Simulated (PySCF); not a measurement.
**O⁺: atomic calculation**

- system: O⁺, configuration 1s2 2s2 2p3, multiplicity 4.
- method: unrestricted r2SCAN0, dyall-av3z, non-relativistic, point nucleus (PySCF)

**Key numbers**

```
      quantity                      value
       outcome                  converged
  total energy         −74.560702 hartree
kinetic energy          74.398396 hartree
          ⟨S²⟩                      3.754
SCF iterations                          6
      hardware  1 CPU thread, shared host
      CPU time   0.98 s (integrals apart)
```

**The input**
```python
from pyscf import gto, scf, dft, mp, cc
import basis_set_exchange as bse
mol = gto.M(atom="O 0 0 0", charge=1, spin=3, symmetry="D2h",
            basis=gto.basis.parse(bse.get_basis("dyall-av3z", elements=["O"], fmt="nwchem")))
mf = dft.UKS(mol, xc="HYB_MGGA_XC_R2SCAN0")
mf.irrep_nelec = {'Ag': (2, 2), 'B1u': (1, 0), 'B2u': (1, 0), 'B3u': (1, 0)}
mf.kernel()
```

The script is an equivalent of what the driver set up; the driver started from orbitals of its own, so the log can be shorter than this script's would be, and it computed the properties (radii, ⟨L²⟩, response) afterwards. It held the occupations shell by shell, which the script's counts by irreducible representation don't always enforce.

**Output (extracts)**
```
damping factor = 0
level_shift factor = 0
DIIS = <class 'pyscf.scf.diis.CDIIS'>
diis_start_cycle = 1
diis_space = 10
diis_damp = 0
SCF conv_tol = 1e-09
SCF conv_tol_grad = None
number electrons alpha = 5  beta = 2
XC functionals = HYB_MGGA_XC_R2SCAN0
    M. Bursch, H. Neugebauer, S. Ehlert, and S. Grimme.,  J. Chem. Phys. 156, 134105 (2022)
cycle= 1 E= -74.5606913260755  delta_E= -0.00122  |g|= 0.00652  |ddm|= 0.0302
cycle= 2 E= -74.5607017013974  delta_E= -1.04e-05  |g|= 0.00125  |ddm|= 0.00447
cycle= 3 E= -74.5607021805978  delta_E= -4.79e-07  |g|= 0.000357  |ddm|= 0.000991
cycle= 4 E= -74.5607022202508  delta_E= -3.97e-08  |g|= 4.62e-05  |ddm|= 0.000183
cycle= 5 E= -74.5607022213411  delta_E= -1.09e-09  |g|= 1.89e-06  |ddm|= 4.95e-05
cycle= 6 E= -74.5607022213419  delta_E= -7.11e-13  |g|= 5.63e-08  |ddm|= 1.21e-06
converged SCF energy = -74.5607022213419  <S^2> = 3.753587  2S+1 = 4.0017931
```

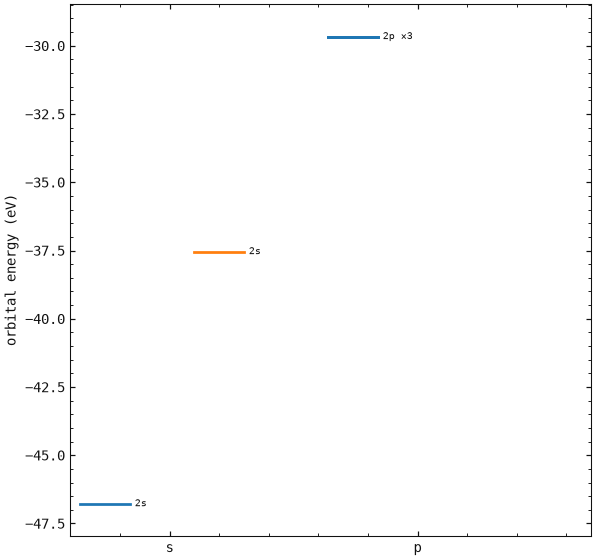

Fig. 1: Orbital energies of the mean field, from the top down to −46.8 eV, by angular momentum, α spin at the left of each column and β at the right; ×n counts the orbitals under one label. The highest filled orbital is 2p α at −29.7 eV, the lowest empty one p β at −17.4 eV.
